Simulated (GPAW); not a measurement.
# GeHF$_{3}$: atomisation calculation

The run: atomisation calculation of GeHF$_{3}$. Method and program: PBE/plane waves, RKS, scalar-relativistic datasets (GPAW 26.7.0).

The geometry comes from this level: PBE0-D4/def2-TZVP.

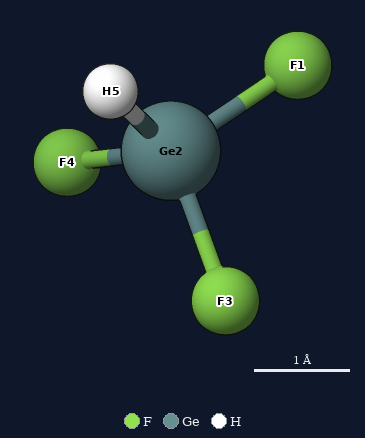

**Figure 1.** The input geometry (ball-and-stick view, seen at a tilt; atoms are numbered from 1 in the order of the input). Sticks mark near contacts.

Key numbers

| quantity | value |
| --- | --- |
| outcome | converged |
| energy relative to the program's reference atoms | −18.6166 eV |
| atomisation energy | 18.117 eV |
| HOMO | −9.69 eV |
| LUMO | −2.02 eV |
| dipole moment | 2.45 D |
| hardware | 1 thread of Arm Neoverse V1, 24 GiB of memory available, shared host |
| wall time | 33 s |
| peak memory | 1.1 GiB |

The input (run.py)
```python
from ase import Atoms
from gpaw import GPAW, PW

# Atomic positions
atoms = Atoms(['F', 'Ge', 'F', 'F', 'H'],
    positions=[[ -0.249800,  -0.734100,   1.483000],
               [  0.095600,  -0.008700,  -0.023300],
               [ -0.673100,   1.515700,  -0.011300],
               [ -0.708100,  -0.944000,  -1.204000],
               [  1.585200,   0.097300,  -0.285700]])
atoms.center(vacuum=4.5)

# Calculator
dft = GPAW(mode=PW(400), xc='PBE', symmetry='off', maxiter=100, txt='F3GeH.txt')
atoms.calc = dft

e = atoms.get_potential_energy()
e_mol = {'PBE': e}

# Free atoms in the same box, Hund's rule
e_atom = {}
for symbol in sorted(set(atoms.symbols)):
    atom = Atoms(symbol, cell=atoms.cell, pbc=atoms.pbc)
    atom.center()
    atom.calc = GPAW(mode={'name': 'pw', 'ecut': 400},
                     maxiter=150,
                     xc='PBE',
                     symmetry='off',
                     hund=True,
                     txt=f'{symbol}_atom.txt')
    e = atom.get_potential_energy()
    e_atom[symbol] = {'PBE': e}

atomisation = {xc: sum(e_atom[x][xc] for x in atoms.symbols) - e_mol[xc] for xc in e_mol}
for xc, de in atomisation.items():
    print(f'{xc:32} {de:9.3f} eV')
```

Launch command:
```bash
OMP_NUM_THREADS=1 python run.py
```

The program's output
```
PBE                                 18.117 eV
```

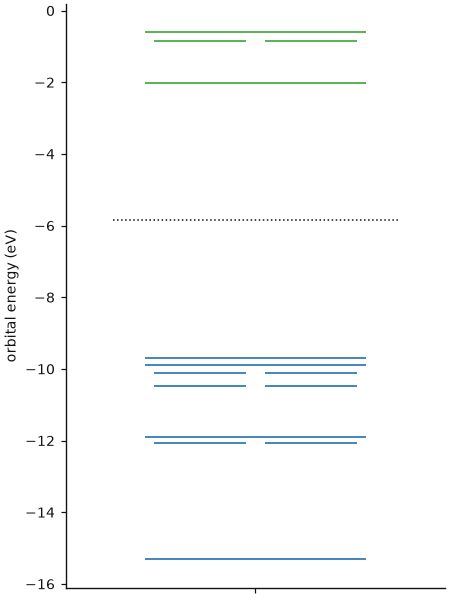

**Figure 2.** Orbital energies near the frontier; the dotted line parts filled from empty levels, and levels within 0.02 eV of each other stand side by side. Highest filled −9.69 eV, lowest empty −2.02 eV, 7.67 eV apart.
